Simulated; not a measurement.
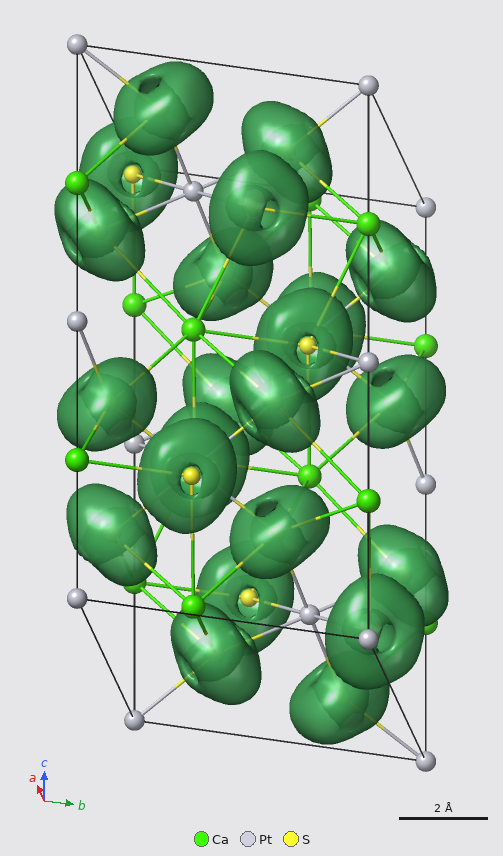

The picture shows: CaPtS$_{3}$. Isosurface of the electron localisation function at 0.75 (green), seen at an oblique angle. Only the valence region is drawn (cores and ρ < 0.01 e/Å³ removed). Sticks mark near contacts.

Space group R-3c; a structure generated by program, which may or may not match a known phase.

Method: DFT PBE, scalar-relativistic, plane waves, PAW.

```
Ca Pt S
1.0
     7.01871    0.00000    0.00000
    -3.50935    6.07838    0.00000
     0.00000    0.00000   13.75386
Ca Pt S
6 6 18
Direct
  0.66667 0.33333 0.08333
  0.33333 0.66667 0.41667
  0.00000 0.00000 0.75000
  0.00000 0.00000 0.25000
  0.66667 0.33333 0.58333
  0.33333 0.66667 0.91667
  0.33333 0.66667 0.16667
  0.00000 0.00000 0.50000
  0.66667 0.33333 0.83333
  0.00000 0.00000 0.00000
  0.66667 0.33333 0.33333
  0.33333 0.66667 0.66667
  0.60669 0.60669 0.25000
  0.27336 0.94003 0.58333
  0.94003 0.27336 0.91667
  0.39331 0.00000 0.25000
  0.05997 0.33333 0.58333
  0.72664 0.66667 0.91667
  0.00000 0.39331 0.25000
  0.66667 0.72664 0.58333
  0.33333 0.05997 0.91667
  0.05997 0.72664 0.08333
  0.72664 0.05997 0.41667
  0.39331 0.39331 0.75000
  0.27336 0.33333 0.08333
  0.94003 0.66667 0.41667
  0.60669 0.00000 0.75000
  0.66667 0.94003 0.08333
  0.33333 0.27336 0.41667
  0.00000 0.60669 0.75000
```

### Describe the localisation domains.

At this value the surface marks out 18 regions wrapped around S (the valence shell of each), counted in one cell of 30 atoms. Regions shared between cells count once.

Values along some short contacts:
Pt–S (2.45 Å): the ELF peaks at about 0.80 in the valence shell of S, 0.8 Å from its nucleus, and is about 0.40 at the midpoint. Ca–S (2.76 Å): the ELF peaks at about 0.95 in the valence shell of S, 0.9 Å from its nucleus, and is about 0.35 at the midpoint.

The PBE cell relaxation behind this (10 atoms in its input) took 3.9 min of wall time on one thread of Arm Neoverse N1, with a peak memory of 0.6 GiB. The command was `dft run input.yaml --threads 1 --pin off --max-ram 2560MiB --backend cpu --events-out ev --progress --plain --runs-dir out`. The host was shared, and the program was a development build.
